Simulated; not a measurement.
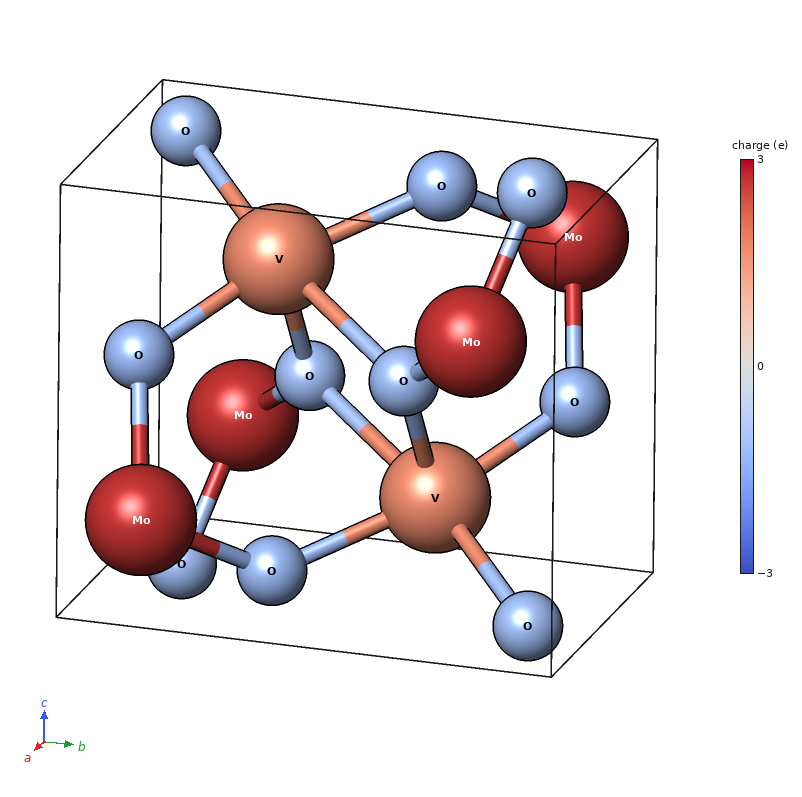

The figure gives a ball-and-stick picture of the atoms, viewed slightly off an axis. The edges of the simulation cell are marked. The atoms of this VMoO$_{4}$ cell are coloured by their Bader charge.

Theory: DFT, PAW plane waves, PBE+U. Numerical settings: a basis cut at 420 eV, a 4×3×4 sampling of the Brillouin zone, Fermi-Dirac smearing of 0.1 eV, U = 1.52 eV and J = 0.89 eV on Mo d, U = 5.09 eV and J = 0.86 eV on V d, collinear spins. The state is antiferromagnetic. The pressure of the cell is 13 GPa.

Which atoms are positive and which negative?

Answer. Most positive: Mo; most negative: O. Charges: about V +1.7 e; Mo +2.7 e; O -1.1 to -1.0 e.

The geometry is that of a generated cell, made by putting these elements into a known structure type (the compound may or may not exist in this form), without relaxation. A calculation with the program used it as input.

At this level of theory the cell isn't at rest (compressed, at 13 GPa and force components up to 1.6 eV/Å), so its distances can differ from those at equilibrium, the more so the softer the solid, and its magnetic state may change on relaxation.

Cost: the run behind this (12 atoms in its input) took 58 s (wall time) on 2 threads of Intel Xeon 6975P-C (Granite Rapids). Command: `dft run input.yaml --threads 2 --pin off --max-ram 5120MiB --backend cpu --events-out ev --progress --plain --runs-dir out`. The host was shared, so the time is rough. The program was a development build.
